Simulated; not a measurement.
Nudged elastic band of WH$_{5}$ClOF$_{2}$ (part 1 of 2)

WH$_{5}$ClOF$_{2}$, computed with RKS PBE-D4/def2-SVP.

The run did not end well. It belongs to a series of runs on one base structure; here: band between the two ends.

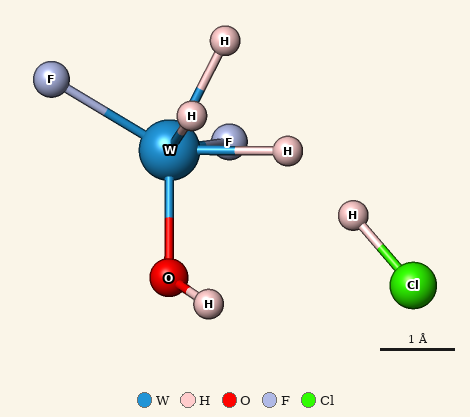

The structure as given in the input (ball-and-stick view, seen at a tilt). Sticks mark near contacts. Bond lengths as drawn: Cl–H 1.30 Å, F–W 1.89 to 1.91 Å, H–O 0.98 Å, H–W 1.68 to 1.69 Å and O–W 1.88 Å.

### Input
```yaml
crystal:
  periodic: [false, false, false]
  atoms:
    - { symbol: W, position_ang: [-0.280629, -0.158213, -0.430034] }
    - { symbol: H, position_ang: [0.528109, 0.401113, 0.939371] }
    - { symbol: H, position_ang: [1.128905, 0.734667, -0.660075] }
    - { symbol: H, position_ang: [-0.338109, 1.496717, -0.119565] }
    - { symbol: O, position_ang: [-1.746894, -0.213061, 0.740841] }
    - { symbol: H, position_ang: [-1.922298, 0.333651, 1.53125] }
    - { symbol: F, position_ang: [0.923105, -1.632608, -0.241502] }
    - { symbol: F, position_ang: [-0.720438, 0.413122, -2.17832] }
    - { symbol: Cl, position_ang: [1.06104, -2.1187, 2.889288] }
    - { symbol: H, position_ang: [1.34291, -2.105489, 1.616543] }
basis:
  gaussian: { orbitals: def2-SVP }
hamiltonian:
  xc: pbe
  dispersion: d4
neb:
  order_check: false
  images: 5
  f_tol: 0.03
  max_iterations: 60
  final_atoms:
    - { symbol: W, position_ang: [0.10444662, -0.14287324, -0.50972354] }
    - { symbol: H, position_ang: [-0.13652955, -0.86380665, 3.26211654] }
    - { symbol: H, position_ang: [1.18882828, 0.99952996, -1.17643505] }
    - { symbol: H, position_ang: [0.57544377, 1.27513576, 0.31314631] }
    - { symbol: O, position_ang: [-1.33124606, 0.32093826, 0.64236395] }
    - { symbol: H, position_ang: [-1.92672637, -0.46653931, 0.7006193] }
    - { symbol: F, position_ang: [-0.43359114, -1.99684955, -0.36229214] }
    - { symbol: F, position_ang: [-0.70827255, 0.12044093, -2.16615022] }
    - { symbol: Cl, position_ang: [2.11411386, -0.89336197, 0.30335213] }
    - { symbol: H, position_ang: [0.52923412, -1.20141519, 3.08079971] }
  initial_path:
    images:
      - { positions_ang: [[-0.280629, -0.158213, -0.430034], [0.528109, 0.401113, 0.939371], [1.128905, 0.734667, -0.660075], [-0.338109, 1.496717, -0.119565], [-1.746894, -0.213061, 0.740841], [-1.922298, 0.333651, 1.53125], [0.923105, -1.632608, -0.241502], [-0.720438, 0.413122, -2.17832], [1.06104, -2.1187, 2.889288], [1.34291, -2.105489, 1.616543]] }
      - { positions_ang: [[-0.21145597, -0.1154903, -0.29119203], [0.45611201, 0.30664055, 1.2978998], [1.29151848, 0.46587034, -0.55051489], [-0.2437248, 1.55949878, -0.12700106], [-1.82429918, -0.13638598, 0.6089068], [-1.99353585, 0.21128258, 1.46801034], [0.58452484, -1.71333278, -0.11948166], [-0.61942391, 0.22138681, -2.06100928], [1.30611516, -2.03051524, 2.13615883], [1.22987021, -1.61775576, 1.72602014]] }
      - { positions_ang: [[-0.14228294, -0.07276761, -0.15235005], [0.38411502, 0.2121681, 1.65642859], [1.45413196, 0.19707369, -0.44095477], [-0.1493406, 1.62228056, -0.13443711], [-1.90170435, -0.05971096, 0.4769726], [-2.0647737, 0.08891417, 1.40477068], [0.24594468, -1.79405757, 0.00253868], [-0.51840982, 0.02965161, -1.94369857], [1.55119032, -1.94233048, 1.38302966], [1.11683043, -1.13002251, 1.83549729]] }
      - { positions_ang: [[-0.0731099, -0.03004491, -0.01350808], [0.31211803, 0.11769566, 2.01495739], [1.61674544, -0.07172297, -0.33139466], [-0.05495639, 1.68506233, -0.14187317], [-1.97910953, 0.01696407, 0.3450384], [-2.13601155, -0.03345425, 1.34153102], [-0.09263548, -1.87478235, 0.12455902], [-0.41739574, -0.16208358, -1.82638785], [1.79626548, -1.85414573, 0.62990049], [1.00379064, -0.64228927, 1.94497443]] }
      - { positions_ang: [[-0.01392439, -0.06765435, -0.17891324], [0.16256884, -0.20947178, 2.43067711], [1.47410638, 0.28536134, -0.61307479], [0.155177, 1.54842014, 0.00979999], [-1.76315504, 0.1182888, 0.44414692], [-2.06624982, -0.17781594, 1.12789378], [-0.20628737, -1.91547142, -0.0377247], [-0.51435467, -0.06790874, -1.93964197], [1.90221494, -1.53388448, 0.52105104], [0.84560514, -0.82866458, 2.32358286]] }
      - { positions_ang: [[0.04526111, -0.10526379, -0.34431839], [0.01301965, -0.53663922, 2.84639682], [1.33146733, 0.64244565, -0.89475492], [0.36531039, 1.41177795, 0.16147315], [-1.54720055, 0.21961353, 0.54325544], [-1.9964881, -0.32217762, 0.91425654], [-0.31993926, -1.95616049, -0.20000842], [-0.61131361, 0.02626609, -2.0528961], [2.0081644, -1.21362322, 0.41220159], [0.68741963, -1.01503988, 2.70219128]] }
      - { positions_ang: [[0.10444662, -0.14287324, -0.50972354], [-0.13652955, -0.86380665, 3.26211654], [1.18882828, 0.99952996, -1.17643505], [0.57544377, 1.27513576, 0.31314631], [-1.33124606, 0.32093826, 0.64236395], [-1.92672637, -0.46653931, 0.7006193], [-0.43359114, -1.99684955, -0.36229214], [-0.70827255, 0.12044093, -2.16615022], [2.11411386, -0.89336197, 0.30335213], [0.52923412, -1.20141519, 3.08079971]] }
```

Launched with:
```bash
dft run input.yaml --threads 4 --pin off --max-ram 5120MiB --backend cpu --events-out ev --progress --plain --runs-dir out
```

### Output
```
Engine: dft, aarch64-unknown-linux-gnu
Functional definition: PBE
  parameter kappa = 0.804
  parameter beta = 0.06672455060314922
  exchange = pbe_x(kappa = kappa, mu = beta*pi^2/3)
  correlation = pbe_c(beta = beta)
1231 factors; their error is unknown
mean field evaluation 1: about -21883.3335 eV, gradient 6.9e1 eV
mean field evaluation 2: about -21766.5712 eV, gradient 2.4e2 eV
mean field evaluation 4: about -21890.8076 eV, gradient 2.5e1 eV
mean field evaluation 8: about -21891.8995 eV, gradient 3.7e-1 eV
mean field evaluation 16: about -21891.8324 eV, gradient 6.3e-4 eV
mean field -21891.83235627 eV, -804.5100002761 hartree, gradient 1.7e-5 eV, S^2 0.000000; 0 other end points of the search recorded, 0 dependent functions left out
the calculation of the forces begins
reference -21891.83242286 eV, -804.5100027230 hartree; 31, 31 occupied and 86, 86 virtual orbitals, 1231 factors
1231 factors; their error is unknown
mean field evaluation 32: about -21892.3568 eV, gradient 2.0e-1 eV
mean field -21892.28926527 eV, -804.5267913719 hartree, gradient 1.9e-5 eV, S^2 0.000000; 0 other end points of the search recorded, 0 dependent functions left out
[... from here on the field's lines of each further geometry are left out, up to the last ...]
NEB iter   1: max|band force component| = 1.845e2 eV/Å  barrier→ = 41.4020 eV  barrier← = 41.8766 eV  Δτ_max = 0.2000 Å  (485 SCF iters)
NEB iter   2: max|band force component| = 6.151e1 eV/Å  barrier→ = 13.3376 eV  barrier← = 13.8121 eV  Δτ_max = 0.2000 Å  (227 SCF iters)
NEB iter   3: max|band force component| = 3.556e1 eV/Å  barrier→ = 6.7345 eV  barrier← = 7.2091 eV  Δτ_max = 0.2000 Å  (201 SCF iters)
NEB iter   4: max|band force component| = 1.534e1 eV/Å  barrier→ = 2.4443 eV  barrier← = 2.9189 eV  Δτ_max = 0.2000 Å  (189 SCF iters)
NEB iter   5: max|band force component| = 7.006e0 eV/Å  barrier→ = 0.9407 eV  barrier← = 1.4153 eV  Δτ_max = 0.1940 Å  (197 SCF iters)
NEB iter   6: max|band force component| = 3.296e0 eV/Å  barrier→ = 0.8140 eV  barrier← = 1.2886 eV  Δτ_max = 0.2000 Å  (187 SCF iters)
NEB iter   7: max|band force component| = 1.342e0 eV/Å  barrier→ = 0.3563 eV  barrier← = 0.8309 eV  Δτ_max = 0.2000 Å  (189 SCF iters)
NEB iter   8: max|band force component| = 1.109e0 eV/Å  barrier→ = 0.3545 eV  barrier← = 0.8291 eV  Δτ_max = 0.1980 Å  (191 SCF iters)
NEB iter   9: max|band force component| = 1.033e0 eV/Å  barrier→ = 0.3052 eV  barrier← = 0.7798 eV  Δτ_max = 0.1987 Å  (197 SCF iters)
NEB iter  10: max|band force component| = 2.859e0 eV/Å  barrier→ = 0.3135 eV  barrier← = 0.7881 eV  Δτ_max = 0.0995 Å  (188 SCF iters)
NEB iter  11: max|band force component| = 7.929e-1 eV/Å  barrier→ = 0.2322 eV  barrier← = 0.7068 eV  Δτ_max = 0.2000 Å  (179 SCF iters)
NEB iter  12: max|band force component| = 4.592e-1 eV/Å  barrier→ = 0.3070 eV  barrier← = 0.7816 eV  CI = image 2  Δτ_max = 0.2000 Å  (195 SCF iters)
NEB iter  13: max|band force component| = 1.133e0 eV/Å  barrier→ = 0.4418 eV  barrier← = 0.9163 eV  CI = image 2  Δτ_max = 0.0998 Å  (195 SCF iters)
NEB iter  14: max|band force component| = 1.091e0 eV/Å  barrier→ = 0.3950 eV  barrier← = 0.8696 eV  CI = image 2  Δτ_max = 0.1015 Å  (182 SCF iters)
NEB iter  15: max|band force component| = 1.090e0 eV/Å  barrier→ = 0.3136 eV  barrier← = 0.7882 eV  CI = image 2  Δτ_max = 0.1992 Å  (184 SCF iters)
NEB iter  16: max|band force component| = 1.031e0 eV/Å  barrier→ = 0.1388 eV  barrier← = 0.6134 eV  CI = image 2  Δτ_max = 0.1964 Å  (190 SCF iters)
NEB iter  17: max|band force component| = 5.133e-1 eV/Å  barrier→ = 0.1985 eV  barrier← = 0.6731 eV  CI = image 3  Δτ_max = 0.2000 Å  (189 SCF iters)
NEB iter  18: max|band force component| = 5.218e-1 eV/Å  barrier→ = 0.0746 eV  barrier← = 0.5492 eV  CI = image 3  Δτ_max = 0.1004 Å  (180 SCF iters)
NEB iter  19: max|band force component| = 7.284e-1 eV/Å  barrier→ = 0.1775 eV  barrier← = 0.6521 eV  CI = image 3  Δτ_max = 0.1015 Å  (168 SCF iters)
NEB iter  20: max|band force component| = 6.716e-1 eV/Å  barrier→ = 0.0346 eV  barrier← = 0.5092 eV  CI = image 3  Δτ_max = 0.2000 Å  (169 SCF iters)
NEB iter  21: max|band force component| = 2.048e0 eV/Å  barrier→ = 0.0293 eV  barrier← = 0.5039 eV  CI = image 1  Δτ_max = 0.2000 Å  (172 SCF iters)
NEB iter  22: max|band force component| = 9.604e-1 eV/Å  barrier→ = 0.3401 eV  barrier← = 0.8147 eV  CI = image 3  Δτ_max = 0.2000 Å  (175 SCF iters)
NEB iter  23: max|band force component| = 2.067e0 eV/Å  barrier→ = 0.0588 eV  barrier← = 0.5334 eV  CI = image 2  Δτ_max = 0.2000 Å  (172 SCF iters)
NEB iter  24: max|band force component| = 1.388e0 eV/Å  barrier→ = 0.3446 eV  barrier← = 0.8192 eV  CI = image 3  Δτ_max = 0.1965 Å  (176 SCF iters)
NEB iter  25: max|band force component| = 1.964e0 eV/Å  barrier→ = 0.0287 eV  barrier← = 0.5033 eV  CI = image 1  Δτ_max = 0.1941 Å  (172 SCF iters)
NEB iter  26: max|band force component| = 7.834e-1 eV/Å  barrier→ = 0.3094 eV  barrier← = 0.7840 eV  CI = image 3  Δτ_max = 0.2000 Å  (174 SCF iters)
NEB iter  27: max|band force component| = 2.067e0 eV/Å  barrier→ = 0.0287 eV  barrier← = 0.5033 eV  CI = image 1  Δτ_max = 0.1975 Å  (176 SCF iters)
NEB iter  28: max|band force component| = 9.728e-1 eV/Å  barrier→ = 0.3597 eV  barrier← = 0.8343 eV  CI = image 3  Δτ_max = 0.2000 Å  (177 SCF iters)
NEB iter  29: max|band force component| = 2.011e0 eV/Å  barrier→ = 0.0285 eV  barrier← = 0.5031 eV  CI = image 1  Δτ_max = 0.1982 Å  (178 SCF iters)
NEB iter  30: max|band force component| = 9.466e-1 eV/Å  barrier→ = 0.3247 eV  barrier← = 0.7993 eV  CI = image 3  Δτ_max = 0.2000 Å  (177 SCF iters)
NEB iter  31: max|band force component| = 2.445e0 eV/Å  barrier→ = 0.1421 eV  barrier← = 0.6167 eV  CI = image 2  Δτ_max = 0.1003 Å  (180 SCF iters)
NEB iter  32: max|band force component| = 8.602e-1 eV/Å  barrier→ = 0.1131 eV  barrier← = 0.5877 eV  CI = image 3  Δτ_max = 0.1956 Å  (175 SCF iters)
NEB iter  33: max|band force component| = 1.395e0 eV/Å  barrier→ = 0.3688 eV  barrier← = 0.8434 eV  CI = image 3  Δτ_max = 0.1016 Å  (178 SCF iters)
NEB iter  34: max|band force component| = 9.687e-1 eV/Å  barrier→ = 0.2536 eV  barrier← = 0.7282 eV  CI = image 3  Δτ_max = 0.2000 Å  (173 SCF iters)
NEB iter  35: max|band force component| = 2.237e0 eV/Å  barrier→ = 0.0284 eV  barrier← = 0.5030 eV  CI = image 1  Δτ_max = 0.1967 Å  (177 SCF iters)
NEB iter  36: max|band force component| = 1.259e0 eV/Å  barrier→ = 0.2949 eV  barrier← = 0.7695 eV  CI = image 3  Δτ_max = 0.2000 Å  (176 SCF iters)
NEB iter  37: max|band force component| = 2.723e0 eV/Å  barrier→ = 0.0294 eV  barrier← = 0.5040 eV  CI = image 1  Δτ_max = 0.1800 Å  (172 SCF iters)
NEB iter  38: max|band force component| = 1.408e0 eV/Å  barrier→ = 0.2679 eV  barrier← = 0.7425 eV  CI = image 3  Δτ_max = 0.2000 Å  (170 SCF iters)
NEB iter  39: max|band force component| = 2.294e0 eV/Å  barrier→ = 0.0418 eV  barrier← = 0.5164 eV  CI = image 2  Δτ_max = 0.2000 Å  (182 SCF iters)
NEB iter  40: max|band force component| = 8.254e-1 eV/Å  barrier→ = 0.3000 eV  barrier← = 0.7745 eV  CI = image 3  Δτ_max = 0.2000 Å  (173 SCF iters)
NEB iter  41: max|band force component| = 3.115e0 eV/Å  barrier→ = 0.3490 eV  barrier← = 0.8236 eV  CI = image 2  Δτ_max = 0.0996 Å  (173 SCF iters)
NEB iter  42: max|band force component| = 2.558e0 eV/Å  barrier→ = 0.2228 eV  barrier← = 0.6974 eV  CI = image 2  Δτ_max = 0.2000 Å  (175 SCF iters)
NEB iter  43: max|band force component| = 1.531e0 eV/Å  barrier→ = 0.3455 eV  barrier← = 0.8201 eV  CI = image 3  Δτ_max = 0.2000 Å  (172 SCF iters)
NEB iter  44: max|band force component| = 7.912e-1 eV/Å  barrier→ = 0.1183 eV  barrier← = 0.5929 eV  CI = image 3  Δτ_max = 0.2000 Å  (179 SCF iters)
NEB iter  45: max|band force component| = 1.921e0 eV/Å  barrier→ = 0.0281 eV  barrier← = 0.5027 eV  CI = image 1  Δτ_max = 0.1964 Å  (177 SCF iters)
NEB iter  46: max|band force component| = 6.258e-1 eV/Å  barrier→ = 0.2264 eV  barrier← = 0.7010 eV  CI = image 3  Δτ_max = 0.2000 Å  (176 SCF iters)
NEB iter  47: max|band force component| = 9.451e-1 eV/Å  barrier→ = 0.0566 eV  barrier← = 0.5312 eV  CI = image 3  Δτ_max = 0.2000 Å  (178 SCF iters)
NEB iter  48: max|band force component| = 2.898e0 eV/Å  barrier→ = 0.0293 eV  barrier← = 0.5039 eV  CI = image 1  Δτ_max = 0.1860 Å  (174 SCF iters)
NEB iter  49: max|band force component| = 9.213e-1 eV/Å  barrier→ = 0.0604 eV  barrier← = 0.5350 eV  CI = image 3  Δτ_max = 0.2000 Å  (176 SCF iters)
NEB iter  50: max|band force component| = 2.503e0 eV/Å  barrier→ = 0.0292 eV  barrier← = 0.5038 eV  CI = image 1  Δτ_max = 0.1011 Å  (175 SCF iters)
NEB iter  51: max|band force component| = 1.277e0 eV/Å  barrier→ = 0.1078 eV  barrier← = 0.5824 eV  CI = image 3  Δτ_max = 0.2000 Å  (180 SCF iters)
NEB iter  52: max|band force component| = 2.834e0 eV/Å  barrier→ = 0.1394 eV  barrier← = 0.6140 eV  CI = image 2  Δτ_max = 0.1880 Å  (177 SCF iters)
NEB iter  53: max|band force component| = 9.612e-1 eV/Å  barrier→ = 0.0589 eV  barrier← = 0.5335 eV  CI = image 3  Δτ_max = 0.2000 Å  (177 SCF iters)
NEB iter  54: max|band force component| = 2.607e0 eV/Å  barrier→ = 0.1414 eV  barrier← = 0.6160 eV  CI = image 3  Δτ_max = 0.1029 Å  (176 SCF iters)
NEB iter  55: max|band force component| = 9.591e-1 eV/Å  barrier→ = 0.0390 eV  barrier← = 0.5135 eV  CI = image 3  Δτ_max = 0.1953 Å  (175 SCF iters)
NEB iter  56: max|band force component| = 1.629e0 eV/Å  barrier→ = 0.3483 eV  barrier← = 0.8229 eV  CI = image 3  Δτ_max = 0.1956 Å  (173 SCF iters)
NEB iter  57: max|band force component| = 1.234e0 eV/Å  barrier→ = 0.1813 eV  barrier← = 0.6559 eV  CI = image 3  Δτ_max = 0.1991 Å  (172 SCF iters)
NEB iter  58: max|band force component| = 1.495e0 eV/Å  barrier→ = 0.4232 eV  barrier← = 0.8978 eV  CI = image 3  Δτ_max = 0.1981 Å  (178 SCF iters)
NEB iter  59: max|band force component| = 1.507e0 eV/Å  barrier→ = 0.4319 eV  barrier← = 0.9064 eV  CI = image 3  Δτ_max = 0.2000 Å  (175 SCF iters)
the calculation of the forces begins
reference -21892.23301607 eV, -804.5247242523 hartree; 31, 31 occupied and 86, 86 virtual orbitals, 1231 factors
these checks for a lower state are left out or cut short: starts, cluster_reference, orbital_swaps, neighbouring_geometries, increment
1231 factors; their error is unknown
mean field evaluation 2432: about -21892.4488 eV, gradient 6.0e-4 eV
mean field -21892.44879204 eV, -804.5326538726 hartree, gradient 1.5e-5 eV, S^2 0.000000; 0 other end points of the search recorded, 0 dependent functions left out
the calculation of the forces begins
reference -21892.44886189 eV, -804.5326564395 hartree; 31, 31 occupied and 86, 86 virtual orbitals, 1231 factors
NEB iter  60: max|band force component| = 1.574e0 eV/Å  barrier→ = 0.4899 eV  barrier← = 0.9645 eV  CI = image 3  Δτ_max = 0.1978 Å  (177 SCF iters)
```

Time and hardware: the PBE-D4/def2-SVP path search behind this (10 atoms in its input) lasted 6.8 min of wall time on 4 threads of Arm Neoverse V2, with a peak memory of 0.19 GiB. The host was shared, and the program was a development build.
